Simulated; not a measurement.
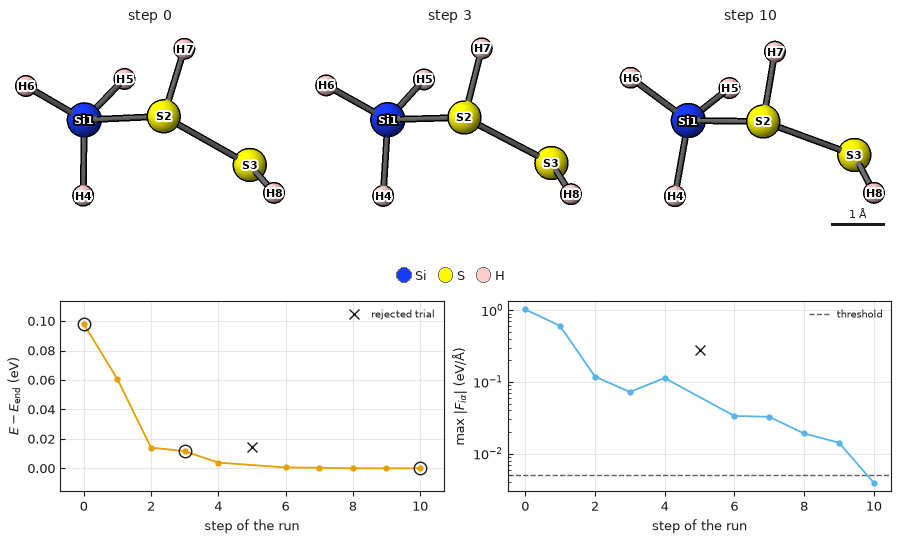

Frames of a relaxation of SiH$_{5}$S$_{2}$ (charge +1), marked on the history of the run. A ball-and-stick model, seen at a tilt.

The calculation used an electronic-structure code, RKS PBE0-D4/def2-TZVP.

Input file:
```yaml
crystal:
  periodic: [false, false, false]
  atoms:
    - {symbol: Si, position_ang: [-1.003890, 1.011850, -0.303140]}
    - {symbol: S, position_ang: [0.805310, -0.117470, 0.754340]}
    - {symbol: S, position_ang: [0.674440, -1.957600, -0.185500]}
    - {symbol: H, position_ang: [-2.062220, 0.093690, 0.092880]}
    - {symbol: H, position_ang: [-0.544210, 0.948380, -1.686470]}
    - {symbol: H, position_ang: [-0.854210, 2.270570, 0.413450]}
    - {symbol: H, position_ang: [1.836900, 0.420050, 0.072250]}
    - {symbol: H, position_ang: [1.147870, -2.669460, 0.842190]}
basis:
  gaussian: {orbitals: def2-TZVP}
total_charge: 1
hamiltonian: {xc: pbe0, dispersion: d4}
relax: {f_tol: 0.005, max_steps: 200}
```

Launched with:
```bash
dft run in.yaml --threads 2 --pin off --events-out ev --progress --plain --max-ram 4352MiB
```

**Describe the path.**

After 9 accepted moves (10 points after the start) the energy has fallen by 0.098 eV. Largest force component: 1 eV/Å at the start, 0.0039 eV/Å at the end. The line search rejected the trial step at point 5 of the run, counted from 0. H7 moves most after the best rigid fit: 0.25 Å. Largest moves by element: H 0.25 Å, S 0.22 Å, Si 0.09 Å. Near-neighbour distances that change, for instance: Si1–S2 2.381 → 2.270 Å, Si1–H6 1.456 → 1.475 Å, Si1–H4 1.456 → 1.472 Å, S2–S3 2.070 → 2.056 Å. Bond angles that change, for instance: S2–Si1–H5 99.3° → 103.9°, S2–Si1–H6 96.5° → 100.6°, S2–S3–H8 95.8° → 93.1°. Cost: 28 s on 2 threads of Arm Neoverse V2, with other jobs on the host. From step 0 to 3: Si1 moves most (0.09 Å), energy −0.086 eV. From step 3 to 10: H7 moves most (0.21 Å), energy −0.012 eV.

```csv
step,"E − E(0), eV","largest force component, eV/Å",note
0,0.0000,1.0273,
1,-0.0374,0.6048,
2,-0.0840,0.1189,
3,-0.0864,0.0725,
4,-0.0942,0.1133,
5,-0.0835,0.2808,rejected
6,-0.0975,0.0335,
7,-0.0977,0.0326,
8,-0.0980,0.0191,
9,-0.0981,0.0142,
10,-0.0981,0.0039,
```
